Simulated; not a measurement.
# H$_{3}$NS (SMILES NS): what the fields show

```xyz
5

N    -1.5562   -0.3224   -0.8055
S    -1.8853    1.3048   -1.2318
H    -2.2352   -0.6617   -0.1291
H    -1.5713   -0.9201   -1.6278
H    -0.7165    1.8453   -0.8073
```

Geometry: PBE0-D3(BJ)/def2-SVP.

Method: isolated molecule in a Gaussian basis; Kohn-Sham density functional theory, functional PBE0.

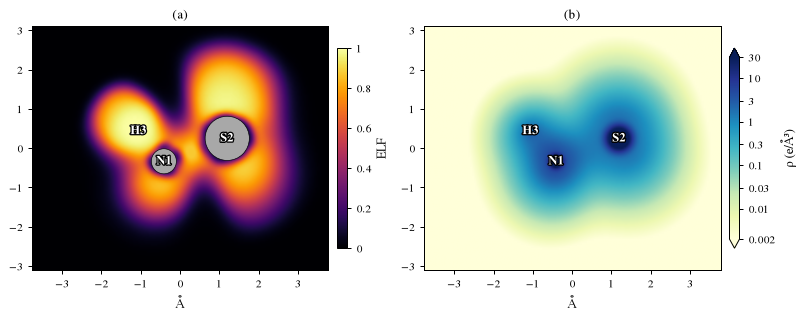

Figure 1. (a) electron localisation function; (b) total electron density on the plane of atoms S2, N1 and H3. Grey discs cover the atomic cores in the ELF map.

**What do the fields say about this system?**

- Atoms in the plane: N, S and H.
- S–N (1.71 Å): the density is about 1.4 e/Å³ at the midpoint; the ELF peaks at about 0.85 between the atoms; localised, covalent bonding.
- N–H (1.02 Å): the density is about 2.9 e/Å³ at the midpoint; the ELF climbs to about 1 towards the hydrogen, as it does in any bond to H; a covalent bond by its length.
- The ELF also peaks beside S2, away from the bonds: lone-pair regions.

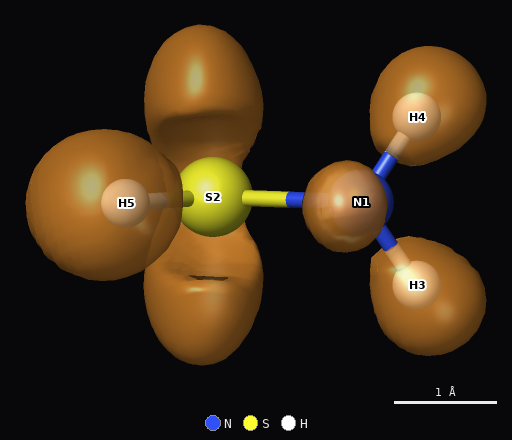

Figure 2. Isosurface of the electron localisation function at 0.9 (orange), seen across its widest extent. Only the valence region is drawn (cores and ρ < 0.01 e/Å³ removed).

**Identify the bonds, lone pairs and shells in this picture.**

The surface consists of three regions around hydrogen nuclei, one lobe on N, pointing away from the bonds (lone pairs) and one region wrapped around S (its lone pairs, merged into a ring or cap).

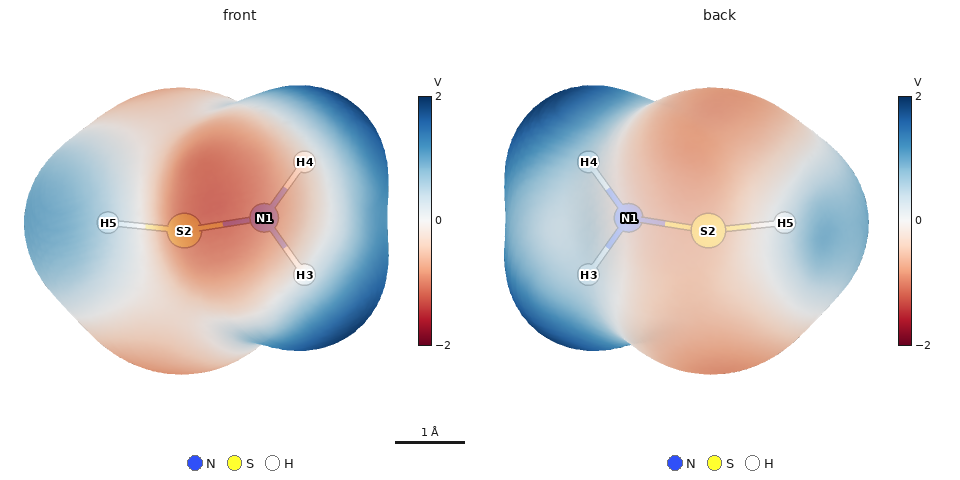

Figure 3. The electrostatic potential painted on the density surface at 0.002 e/bohr³, seen from the front and from behind; the colour scale runs from red (negative) to blue (positive).

**Which sites attract a positive test charge, and which a negative one?**

A positive charge is drawn to the negative regions and a negative charge to the positive ones. The most negative region (about −1.2 V, or −28 kcal/mol for a unit charge) lies over N1, the most positive (about +1.9 V, or +44 kcal/mol for a unit charge) over H3 and H4. N1 is a likely acceptor of a hydrogen bond.

**How polar is the molecule by this calculation?**

Its dipole moment is 1.11 D.

Cost: the run behind this (5 atoms in its input) needed 1.9 s of wall time on one thread of Arm Neoverse V2. Launch command: `dft run input.yaml --threads 1 --pin off --max-ram 2610MiB --events-out events.jsonl --progress --plain --runs-dir runs`. The host was shared, so the time is rough. The program was a development build.
